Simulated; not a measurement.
**Molecular dynamics of SiHCl3O (part 1 of 3)**

SiHCl3O, computed with RHF/def2-SVP.

It belongs to a series of runs on one base structure; here: dynamics from the start.

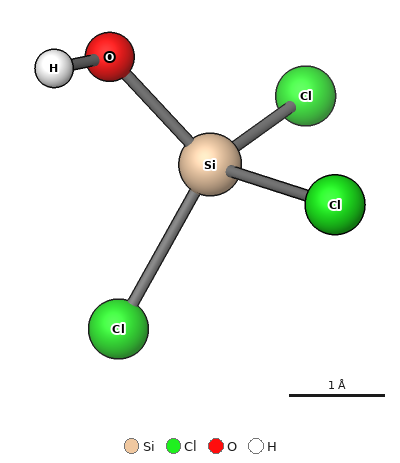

*The starting structure (ball-and-stick view, seen at a tilt).*

Bond lengths as drawn: Cl–Si 2.03 to 2.04 Å, H–O 0.95 Å and O–Si 1.62 Å.

The input:
```yaml
crystal:
  periodic: [false, false, false]
  atoms:
    - { symbol: Si, position_ang: [-0.013043, -0.052551, -0.049504] }
    - { symbol: Cl, position_ang: [-0.090227, 0.023558, 1.992038] }
    - { symbol: Cl, position_ang: [1.919434, 0.018127, -0.670197] }
    - { symbol: O, position_ang: [-0.780021, 1.212839, -0.700794] }
    - { symbol: H, position_ang: [-1.69878, 1.379151, -0.552591] }
    - { symbol: Cl, position_ang: [-0.872363, -1.808224, -0.648752] }
basis:
  gaussian: { orbitals: def2-SVP }
hamiltonian:
  xc: hf
md:
  timestep: 0.5
  n_steps: 150
  ensemble: nve
  temperature: 700.0
  initial_velocities: maxwell_boltzmann
  seed: 848815
```

Hardware: 1 thread of Intel Xeon (Sapphire Rapids), 32 GiB of memory available, shared host.

Launched with:
```bash
dft run input.yaml --threads 1 --pin off --max-ram 2048MiB --backend cpu --events-out ev --progress --plain --runs-dir out
```

What the program printed:
```
Engine: dft, x86_64-unknown-linux-gnu
Functional definition: HF
  exchange = exact_x
  correlation = 0
881 factors; integrals over basis functions are off by at most 2.8e-4 eV
mean field evaluation 1: about -47413.2426 eV, gradient 3.5e1 eV
mean field evaluation 2: about -47413.2446 eV, gradient 3.5e1 eV
mean field evaluation 4: about -47415.8110 eV, gradient 2.1e0 eV
mean field evaluation 8: about -47415.8275 eV, gradient 1.2e-4 eV
mean field -47415.82751101 eV, -1742.4995214275 hartree, gradient 1.6e-5 eV, S^2 0.000000; 0 other end points of the search recorded, 0 dependent functions left out
the calculation of the forces begins
reference -47415.82751101 eV, -1742.4995214275 hartree; 37, 37 occupied and 54, 54 virtual orbitals, 881 factors
md step     0: t =     0.00 fs  T =   700.0 K  F+E_penalty+E_count = -47415.82751101 eV  E_kin = 0.361928 eV  conserved = -47415.46558302 eV  (26 SCF iters)
these checks for a lower state are left out or cut short: starts, cluster_reference, orbital_swaps, neighbouring_geometries, increment
881 factors; integrals over basis functions are off by at most 2.8e-4 eV
mean field evaluation 16: about -47415.8270 eV, gradient 3.6e-5 eV
mean field -47415.82696720 eV, -1742.4995014426 hartree, gradient 3.6e-5 eV, S^2 0.000000; 0 other end points of the search recorded, 0 dependent functions left out
the calculation of the forces begins
reference -47415.82696720 eV, -1742.4995014426 hartree; 37, 37 occupied and 54, 54 virtual orbitals, 881 factors
md step     1: t =     0.50 fs  T =   698.9 K  F+E_penalty+E_count = -47415.82696720 eV  E_kin = 0.361385 eV  conserved = -47415.46558250 eV  (22 SCF iters)
[... from here on the SCF iterations and repeated set-up lines of each step are left out, up to the last step ...]
md step     2: t =     1.00 fs  T =   695.8 K  F+E_penalty+E_count = -47415.82534466 eV  E_kin = 0.359763 eV  conserved = -47415.46558187 eV  (22 SCF iters)
md step     3: t =     1.50 fs  T =   690.6 K  F+E_penalty+E_count = -47415.82265572 eV  E_kin = 0.357074 eV  conserved = -47415.46558140 eV  (23 SCF iters)
md step     4: t =     2.00 fs  T =   683.4 K  F+E_penalty+E_count = -47415.81891394 eV  E_kin = 0.353333 eV  conserved = -47415.46558069 eV  (22 SCF iters)
md step     5: t =     2.50 fs  T =   674.1 K  F+E_penalty+E_count = -47415.81413950 eV  E_kin = 0.348560 eV  conserved = -47415.46557903 eV  (24 SCF iters)
md step     6: t =     3.00 fs  T =   663.0 K  F+E_penalty+E_count = -47415.80836938 eV  E_kin = 0.342794 eV  conserved = -47415.46557577 eV  (24 SCF iters)
md step     7: t =     3.50 fs  T =   650.0 K  F+E_penalty+E_count = -47415.80166579 eV  E_kin = 0.336095 eV  conserved = -47415.46557083 eV  (23 SCF iters)
md step     8: t =     4.00 fs  T =   635.4 K  F+E_penalty+E_count = -47415.79411674 eV  E_kin = 0.328552 eV  conserved = -47415.46556467 eV  (24 SCF iters)
md step     9: t =     4.50 fs  T =   619.4 K  F+E_penalty+E_count = -47415.78582782 eV  E_kin = 0.320270 eV  conserved = -47415.46555813 eV  (24 SCF iters)
md step    10: t =     5.00 fs  T =   602.2 K  F+E_penalty+E_count = -47415.77690886 eV  E_kin = 0.311357 eV  conserved = -47415.46555186 eV  (24 SCF iters)
md step    11: t =     5.50 fs  T =   583.9 K  F+E_penalty+E_count = -47415.76746306 eV  E_kin = 0.301917 eV  conserved = -47415.46554608 eV  (22 SCF iters)
md step    12: t =     6.00 fs  T =   564.8 K  F+E_penalty+E_count = -47415.75758390 eV  E_kin = 0.292043 eV  conserved = -47415.46554043 eV  (23 SCF iters)
md step    13: t =     6.50 fs  T =   545.1 K  F+E_penalty+E_count = -47415.74736134 eV  E_kin = 0.281827 eV  conserved = -47415.46553419 eV  (22 SCF iters)
md step    14: t =     7.00 fs  T =   524.8 K  F+E_penalty+E_count = -47415.73689309 eV  E_kin = 0.271366 eV  conserved = -47415.46552670 eV  (23 SCF iters)
md step    15: t =     7.50 fs  T =   504.4 K  F+E_penalty+E_count = -47415.72629440 eV  E_kin = 0.260776 eV  conserved = -47415.46551815 eV  (22 SCF iters)
md step    16: t =     8.00 fs  T =   483.9 K  F+E_penalty+E_count = -47415.71569843 eV  E_kin = 0.250189 eV  conserved = -47415.46550905 eV  (23 SCF iters)
md step    17: t =     8.50 fs  T =   463.7 K  F+E_penalty+E_count = -47415.70524739 eV  E_kin = 0.239747 eV  conserved = -47415.46550022 eV  (23 SCF iters)
md step    18: t =     9.00 fs  T =   444.0 K  F+E_penalty+E_count = -47415.69507835 eV  E_kin = 0.229586 eV  conserved = -47415.46549277 eV  (23 SCF iters)
md step    19: t =     9.50 fs  T =   425.2 K  F+E_penalty+E_count = -47415.68530967 eV  E_kin = 0.219823 eV  conserved = -47415.46548689 eV  (23 SCF iters)
md step    20: t =    10.00 fs  T =   407.2 K  F+E_penalty+E_count = -47415.67603739 eV  E_kin = 0.210555 eV  conserved = -47415.46548211 eV  (23 SCF iters)
md step    21: t =    10.50 fs  T =   390.4 K  F+E_penalty+E_count = -47415.66734089 eV  E_kin = 0.201863 eV  conserved = -47415.46547775 eV  (23 SCF iters)
md step    22: t =    11.00 fs  T =   374.9 K  F+E_penalty+E_count = -47415.65929293 eV  E_kin = 0.193820 eV  conserved = -47415.46547316 eV  (27 SCF iters)
md step    23: t =    11.50 fs  T =   360.7 K  F+E_penalty+E_count = -47415.65196738 eV  E_kin = 0.186499 eV  conserved = -47415.46546869 eV  (22 SCF iters)
md step    24: t =    12.00 fs  T =   348.1 K  F+E_penalty+E_count = -47415.64543685 eV  E_kin = 0.179972 eV  conserved = -47415.46546483 eV  (24 SCF iters)
md step    25: t =    12.50 fs  T =   337.1 K  F+E_penalty+E_count = -47415.63976349 eV  E_kin = 0.174301 eV  conserved = -47415.46546233 eV  (23 SCF iters)
md step    26: t =    13.00 fs  T =   327.9 K  F+E_penalty+E_count = -47415.63498648 eV  E_kin = 0.169525 eV  conserved = -47415.46546186 eV  (22 SCF iters)
md step    27: t =    13.50 fs  T =   320.4 K  F+E_penalty+E_count = -47415.63111336 eV  E_kin = 0.165650 eV  conserved = -47415.46546310 eV  (23 SCF iters)
md step    28: t =    14.00 fs  T =   314.6 K  F+E_penalty+E_count = -47415.62812213 eV  E_kin = 0.162656 eV  conserved = -47415.46546577 eV  (23 SCF iters)
md step    29: t =    14.50 fs  T =   310.4 K  F+E_penalty+E_count = -47415.62597017 eV  E_kin = 0.160501 eV  conserved = -47415.46546885 eV  (23 SCF iters)
md step    30: t =    15.00 fs  T =   307.8 K  F+E_penalty+E_count = -47415.62460837 eV  E_kin = 0.159136 eV  conserved = -47415.46547196 eV  (23 SCF iters)
md step    31: t =    15.50 fs  T =   306.6 K  F+E_penalty+E_count = -47415.62398925 eV  E_kin = 0.158515 eV  conserved = -47415.46547470 eV  (24 SCF iters)
md step    32: t =    16.00 fs  T =   306.7 K  F+E_penalty+E_count = -47415.62406819 eV  E_kin = 0.158590 eV  conserved = -47415.46547785 eV  (24 SCF iters)
md step    33: t =    16.50 fs  T =   308.1 K  F+E_penalty+E_count = -47415.62479371 eV  E_kin = 0.159312 eV  conserved = -47415.46548210 eV  (24 SCF iters)
md step    34: t =    17.00 fs  T =   310.6 K  F+E_penalty+E_count = -47415.62609693 eV  E_kin = 0.160609 eV  conserved = -47415.46548793 eV  (24 SCF iters)
md step    35: t =    17.50 fs  T =   314.1 K  F+E_penalty+E_count = -47415.62788565 eV  E_kin = 0.162391 eV  conserved = -47415.46549497 eV  (23 SCF iters)
md step    36: t =    18.00 fs  T =   318.2 K  F+E_penalty+E_count = -47415.63004934 eV  E_kin = 0.164547 eV  conserved = -47415.46550236 eV  (24 SCF iters)
md step    37: t =    18.50 fs  T =   322.9 K  F+E_penalty+E_count = -47415.63247221 eV  E_kin = 0.166963 eV  conserved = -47415.46550915 eV  (23 SCF iters)
md step    38: t =    19.00 fs  T =   327.9 K  F+E_penalty+E_count = -47415.63504781 eV  E_kin = 0.169533 eV  conserved = -47415.46551489 eV  (23 SCF iters)
md step    39: t =    19.50 fs  T =   333.0 K  F+E_penalty+E_count = -47415.63768672 eV  E_kin = 0.172167 eV  conserved = -47415.46551957 eV  (24 SCF iters)
md step    40: t =    20.00 fs  T =   338.1 K  F+E_penalty+E_count = -47415.64031481 eV  E_kin = 0.174791 eV  conserved = -47415.46552390 eV  (23 SCF iters)
md step    41: t =    20.50 fs  T =   343.0 K  F+E_penalty+E_count = -47415.64286322 eV  E_kin = 0.177335 eV  conserved = -47415.46552857 eV  (23 SCF iters)
md step    42: t =    21.00 fs  T =   347.6 K  F+E_penalty+E_count = -47415.64525754 eV  E_kin = 0.179724 eV  conserved = -47415.46553386 eV  (23 SCF iters)
md step    43: t =    21.50 fs  T =   351.8 K  F+E_penalty+E_count = -47415.64741339 eV  E_kin = 0.181874 eV  conserved = -47415.46553946 eV  (23 SCF iters)
md step    44: t =    22.00 fs  T =   355.3 K  F+E_penalty+E_count = -47415.64924106 eV  E_kin = 0.183696 eV  conserved = -47415.46554465 eV  (23 SCF iters)
md step    45: t =    22.50 fs  T =   358.0 K  F+E_penalty+E_count = -47415.65065712 eV  E_kin = 0.185109 eV  conserved = -47415.46554862 eV  (23 SCF iters)
md step    46: t =    23.00 fs  T =   359.8 K  F+E_penalty+E_count = -47415.65159667 eV  E_kin = 0.186046 eV  conserved = -47415.46555103 eV  (28 SCF iters)
md step    47: t =    23.50 fs  T =   360.6 K  F+E_penalty+E_count = -47415.65201891 eV  E_kin = 0.186467 eV  conserved = -47415.46555216 eV  (23 SCF iters)
md step    48: t =    24.00 fs  T =   360.4 K  F+E_penalty+E_count = -47415.65190305 eV  E_kin = 0.186350 eV  conserved = -47415.46555265 eV  (23 SCF iters)
md step    49: t =    24.50 fs  T =   359.1 K  F+E_penalty+E_count = -47415.65123771 eV  E_kin = 0.185684 eV  conserved = -47415.46555341 eV  (22 SCF iters)
md step    50: t =    25.00 fs  T =   356.8 K  F+E_penalty+E_count = -47415.65000954 eV  E_kin = 0.184455 eV  conserved = -47415.46555468 eV  (23 SCF iters)
md step    51: t =    25.50 fs  T =   353.2 K  F+E_penalty+E_count = -47415.64819946 eV  E_kin = 0.182644 eV  conserved = -47415.46555594 eV  (23 SCF iters)
md step    52: t =    26.00 fs  T =   348.6 K  F+E_penalty+E_count = -47415.64578869 eV  E_kin = 0.180232 eV  conserved = -47415.46555633 eV  (23 SCF iters)
md step    53: t =    26.50 fs  T =   342.7 K  F+E_penalty+E_count = -47415.64277058 eV  E_kin = 0.177215 eV  conserved = -47415.46555548 eV  (24 SCF iters)
md step    54: t =    27.00 fs  T =   335.8 K  F+E_penalty+E_count = -47415.63915998 eV  E_kin = 0.173607 eV  conserved = -47415.46555306 eV  (23 SCF iters)
md step    55: t =    27.50 fs  T =   327.7 K  F+E_penalty+E_count = -47415.63499597 eV  E_kin = 0.169446 eV  conserved = -47415.46554954 eV  (24 SCF iters)
md step    56: t =    28.00 fs  T =   318.7 K  F+E_penalty+E_count = -47415.63033461 eV  E_kin = 0.164789 eV  conserved = -47415.46554570 eV  (24 SCF iters)
md step    57: t =    28.50 fs  T =   308.9 K  F+E_penalty+E_count = -47415.62523658 eV  E_kin = 0.159694 eV  conserved = -47415.46554221 eV  (24 SCF iters)
md step    58: t =    29.00 fs  T =   298.3 K  F+E_penalty+E_count = -47415.61975651 eV  E_kin = 0.154217 eV  conserved = -47415.46553916 eV  (24 SCF iters)
md step    59: t =    29.50 fs  T =   287.0 K  F+E_penalty+E_count = -47415.61394033 eV  E_kin = 0.148404 eV  conserved = -47415.46553640 eV  (25 SCF iters)
md step    60: t =    30.00 fs  T =   275.2 K  F+E_penalty+E_count = -47415.60783055 eV  E_kin = 0.142297 eV  conserved = -47415.46553311 eV  (25 SCF iters)
md step    61: t =    30.50 fs  T =   262.9 K  F+E_penalty+E_count = -47415.60147780 eV  E_kin = 0.135949 eV  conserved = -47415.46552869 eV  (24 SCF iters)
md step    62: t =    31.00 fs  T =   250.3 K  F+E_penalty+E_count = -47415.59495026 eV  E_kin = 0.129427 eV  conserved = -47415.46552308 eV  (25 SCF iters)
md step    63: t =    31.50 fs  T =   237.5 K  F+E_penalty+E_count = -47415.58833529 eV  E_kin = 0.122819 eV  conserved = -47415.46551666 eV  (24 SCF iters)
md step    64: t =    32.00 fs  T =   224.8 K  F+E_penalty+E_count = -47415.58173226 eV  E_kin = 0.116222 eV  conserved = -47415.46551039 eV  (24 SCF iters)
md step    65: t =    32.50 fs  T =   212.2 K  F+E_penalty+E_count = -47415.57523909 eV  E_kin = 0.109734 eV  conserved = -47415.46550498 eV  (25 SCF iters)
md step    66: t =    33.00 fs  T =   200.1 K  F+E_penalty+E_count = -47415.56894085 eV  E_kin = 0.103440 eV  conserved = -47415.46550068 eV  (24 SCF iters)
md step    67: t =    33.50 fs  T =   188.4 K  F+E_penalty+E_count = -47415.56290596 eV  E_kin = 0.097409 eV  conserved = -47415.46549712 eV  (25 SCF iters)
md step    68: t =    34.00 fs  T =   177.4 K  F+E_penalty+E_count = -47415.55719151 eV  E_kin = 0.091698 eV  conserved = -47415.46549359 eV  (24 SCF iters)
md step    69: t =    34.50 fs  T =   167.0 K  F+E_penalty+E_count = -47415.55185359 eV  E_kin = 0.086364 eV  conserved = -47415.46548966 eV  (25 SCF iters)
md step    70: t =    35.00 fs  T =   157.6 K  F+E_penalty+E_count = -47415.54695481 eV  E_kin = 0.081470 eV  conserved = -47415.46548528 eV  (29 SCF iters)
md step    71: t =    35.50 fs  T =   149.1 K  F+E_penalty+E_count = -47415.54256465 eV  E_kin = 0.077084 eV  conserved = -47415.46548095 eV  (25 SCF iters)
md step    72: t =    36.00 fs  T =   141.7 K  F+E_penalty+E_count = -47415.53875134 eV  E_kin = 0.073274 eV  conserved = -47415.46547745 eV  (25 SCF iters)
md step    73: t =    36.50 fs  T =   135.6 K  F+E_penalty+E_count = -47415.53557007 eV  E_kin = 0.070095 eV  conserved = -47415.46547543 eV  (25 SCF iters)
md step    74: t =    37.00 fs  T =   130.7 K  F+E_penalty+E_count = -47415.53305353 eV  E_kin = 0.067579 eV  conserved = -47415.46547485 eV  (25 SCF iters)
md step    75: t =    37.50 fs  T =   127.1 K  F+E_penalty+E_count = -47415.53121087 eV  E_kin = 0.065736 eV  conserved = -47415.46547534 eV  (25 SCF iters)
md step    76: t =    38.00 fs  T =   124.9 K  F+E_penalty+E_count = -47415.53003436 eV  E_kin = 0.064558 eV  conserved = -47415.46547622 eV  (25 SCF iters)
md step    77: t =    38.50 fs  T =   123.8 K  F+E_penalty+E_count = -47415.52951033 eV  E_kin = 0.064034 eV  conserved = -47415.46547681 eV  (25 SCF iters)
md step    78: t =    39.00 fs  T =   124.1 K  F+E_penalty+E_count = -47415.52962863 eV  E_kin = 0.064152 eV  conserved = -47415.46547707 eV  (25 SCF iters)
md step    79: t =    39.50 fs  T =   125.5 K  F+E_penalty+E_count = -47415.53038375 eV  E_kin = 0.064906 eV  conserved = -47415.46547741 eV  (25 SCF iters)
md step    80: t =    40.00 fs  T =   128.2 K  F+E_penalty+E_count = -47415.53176844 eV  E_kin = 0.066290 eV  conserved = -47415.46547866 eV  (24 SCF iters)
md step    81: t =    40.50 fs  T =   132.1 K  F+E_penalty+E_count = -47415.53376245 eV  E_kin = 0.068281 eV  conserved = -47415.46548121 eV  (25 SCF iters)
md step    82: t =    41.00 fs  T =   137.0 K  F+E_penalty+E_count = -47415.53632505 eV  E_kin = 0.070840 eV  conserved = -47415.46548499 eV  (24 SCF iters)
md step    83: t =    41.50 fs  T =   142.9 K  F+E_penalty+E_count = -47415.53939559 eV  E_kin = 0.073906 eV  conserved = -47415.46548946 eV  (24 SCF iters)
md step    84: t =    42.00 fs  T =   149.7 K  F+E_penalty+E_count = -47415.54290251 eV  E_kin = 0.077409 eV  conserved = -47415.46549373 eV  (25 SCF iters)
md step    85: t =    42.50 fs  T =   157.2 K  F+E_penalty+E_count = -47415.54677674 eV  E_kin = 0.081279 eV  conserved = -47415.46549728 eV  (25 SCF iters)
md step    86: t =    43.00 fs  T =   165.3 K  F+E_penalty+E_count = -47415.55096091 eV  E_kin = 0.085461 eV  conserved = -47415.46549997 eV  (25 SCF iters)
md step    87: t =    43.50 fs  T =   173.9 K  F+E_penalty+E_count = -47415.55541070 eV  E_kin = 0.089908 eV  conserved = -47415.46550224 eV  (25 SCF iters)
md step    88: t =    44.00 fs  T =   182.9 K  F+E_penalty+E_count = -47415.56008763 eV  E_kin = 0.094583 eV  conserved = -47415.46550482 eV  (25 SCF iters)
md step    89: t =    44.50 fs  T =   192.3 K  F+E_penalty+E_count = -47415.56494793 eV  E_kin = 0.099440 eV  conserved = -47415.46550819 eV  (25 SCF iters)
md step    90: t =    45.00 fs  T =   202.0 K  F+E_penalty+E_count = -47415.56993490 eV  E_kin = 0.104422 eV  conserved = -47415.46551241 eV  (24 SCF iters)
md step    91: t =    45.50 fs  T =   211.7 K  F+E_penalty+E_count = -47415.57497872 eV  E_kin = 0.109462 eV  conserved = -47415.46551683 eV  (25 SCF iters)
```

Timing: the run behind this (6 atoms in its input) took 3.3 min of wall time on one thread of Intel Xeon Platinum 8488C (Sapphire Rapids). The machine was shared with other jobs. The program was a development build.
